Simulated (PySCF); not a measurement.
**[CH3]− (methane, ion(1-)) at FCI/SBKJC (core potential)**

Aim: the vertical ionisation energy of [CH3]− (methane, ion(1-)) at FCI/SBKJC (core potential), from 2 runs. 

The calculation is run with PySCF 2.14.0.

### Step 1. The molecule

[CH3]− has 4 atoms, charge -1, and is taken as a singlet. As SMILES, `[CH3-]`. The shape is that of a GFN2-xTB optimisation.

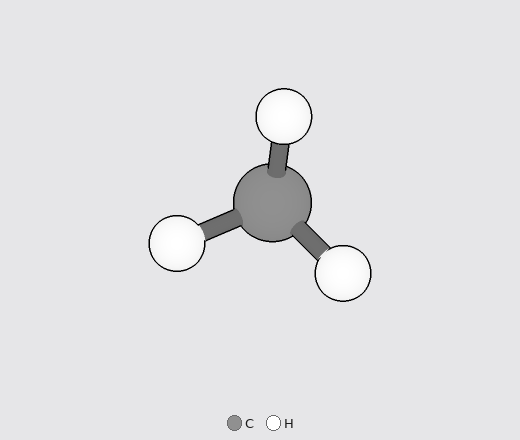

Viewed from a chosen angle; carbon grey, hydrogen white.

### Step 2. The energy at FCI/SBKJC (core potential)

Contents of job.py:

```python
from pyscf import gto, mcscf
from pyscf import fci

mol = gto.M(
    atom='''
C     -0.165700    -0.175660     0.295830
H      0.142150     0.916260     0.459990
H     -0.786170    -0.102480    -0.665750
H      0.809720    -0.638120    -0.090080
''',
    max_memory=1860,
    basis='sbkjc',
    charge=-1,
    ecp={'C': 'sbkjc'},
    verbose=3,
    spin=0,
)

mf = mol.RHF()
mf.conv_tol = 1e-10
mf.kernel()
if not mf.converged:
    mf = mf.newton().run(mf.mo_coeff, mf.mo_occ)

cas = mcscf.CASCI(mf, mf.mo_coeff.shape[-1] - 0, (mol.nelec[0] - 0, mol.nelec[1] - 0))  # full CI above the frozen core
cas.fcisolver = fci.direct_spin0.FCI(mol)  # even spin states alone
cas.kernel()
print('<S^2> = %.4f' % cas.fcisolver.spin_square(cas.ci, cas.ncas, cas.nelecas)[0])
etot = cas.e_tot
print(f'total energy: {etot:.8f} hartree')
```

On the command line:

```bash
$ OMP_NUM_THREADS=1 python job.py
```

What it wrote:

```text
converged SCF energy = -7.0800658901016
CASCI E = -7.19225767143145  E(CI) = -13.6233635328407  S^2 = 0.0000000
<S^2> = 0.0000
total energy: -7.19225767 hartree
```

Wall time 17 s (1 thread of Arm Neoverse V1, shared host); peak memory 0.33 GiB.

### Step 3. Doublet neutral CH3 at the same level

Contents of job.py:

```python
from pyscf import gto, mcscf

molecule = gto.M(
    atom='''
C     -0.313128    -0.331949     0.559038
H      0.268625     1.731480     0.869255
H     -1.485646    -0.193659    -1.258085
H      1.530149    -1.205872    -0.170227
''',
    max_memory=1860,
    verbose=3,
    spin=1,
    unit='bohr',
    basis='sbkjc',
    ecp={'C': 'sbkjc'},
)

hf = molecule.ROHF()
hf.conv_tol = 1e-10
hf.kernel()
if not hf.converged:
    hf = hf.newton().run(hf.mo_coeff, hf.mo_occ)

cas = mcscf.CASCI(hf, hf.mo_coeff.shape[-1] - 0, (molecule.nelec[0] - 0, molecule.nelec[1] - 0))  # full CI above the frozen core
cas.fix_spin_(ss=0.75)
cas.kernel()
etot = cas.e_tot
print('Final energy', etot)
```

On the command line:

```bash
$ OMP_NUM_THREADS=1 python job.py
```

What it wrote:

```text
converged SCF energy = -7.12508608973411
CASCI E = -7.21930018914650  E(CI) = -13.6504061193039  S^2 = 0.7500000
Final energy -7.219300189146504
```

Run time: 11 s. Hardware: 1 thread of Arm Neoverse V1, shared host; peak memory 0.19 GiB.

### Step 4. What came out

Level: FCI/SBKJC (core potential).

```
                                                 quantity        value
                             singlet [CH3]−: total energy  -7.19226 Eh
      singlet [CH3]−: HOMO energy (Hartree–Fock orbitals)     -0.20 eV
      singlet [CH3]−: LUMO energy (Hartree–Fock orbitals)     15.54 eV
    singlet [CH3]−: HOMO–LUMO gap (Hartree–Fock orbitals)     15.75 eV
                       singlet [CH3]−: correlation energy   -112.2 mEh
                        doublet neutral CH3: total energy  -7.21930 Eh
doublet neutral CH3: dipole moment (Hartree–Fock density)       0.95 D
                  doublet neutral CH3: correlation energy    -94.2 mEh
      vertical ionisation energy (to the doublet neutral)    -0.736 eV
```

In words: The species is unbound against losing an electron at this level, by 0.74 eV (−71.0 kJ/mol); missing correlation or diffuse functions can give that sign where the real anion is bound. Mulliken charges (singlet [CH3]−) of the mean-field density run from -0.92 on C1 to -0.03 on H2; they depend strongly on the basis.
